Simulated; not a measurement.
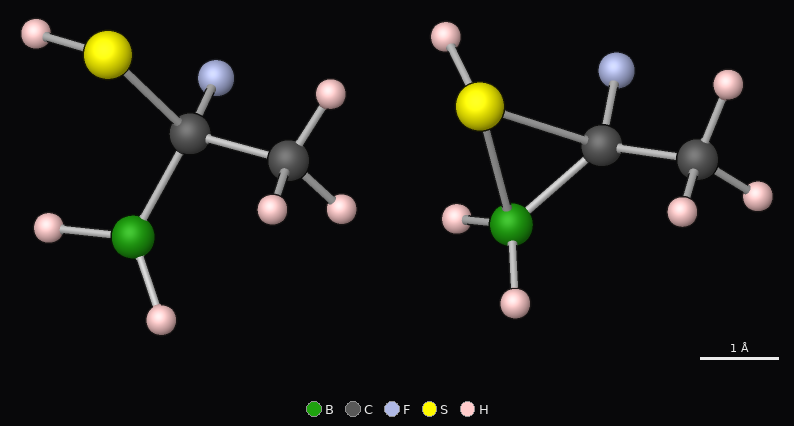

Two geometries of C$_{2}$H$_{6}$BFS (coarse preliminary run), drawn at one scale. One is the start of a relaxation, the other its converged end. A ball-and-stick model, seen at a tilt.

Level of theory: RKS PBE-D4/def2-SVP. (force threshold 0.03 eV/Å; at most 200 steps)

Q: Which of the two is the end point?

A: The right one is the relaxed one. The start comes from a force field. After 9 geometry steps the energy has fallen by 103.2 kJ/mol. The largest force component goes from 3 to 0.025 eV/Å. An H atom moves most after the best rigid fit: 0.79 Å. By element the largest moves are H 0.79 Å, S 0.74 Å, B 0.31 Å, C 0.28 Å, F 0.11 Å. Among the contacts that change: B–S 2.814 → 2.060 Å, C–S 1.832 → 2.004 Å, H–S 1.422 → 1.363 Å, B–H 1.159 → 1.218 Å. Among the angles between lasting bonds that change: B–C–S 111.1° → 69.4°, B–C–C 109.1° → 127.1°, C–B–H 125.2° → 116.7°. Among other motions, groups turn about C–S by about 35°.

Run time: the run behind this (11 atoms in its input) took 13 s (wall time) on 4 threads of Arm Neoverse V1. The command was `dft run in.yaml --threads 4 --pin off --events-out ev --progress --plain --max-ram 10444MiB`. The host was shared, so the time is rough. The program was a development build.
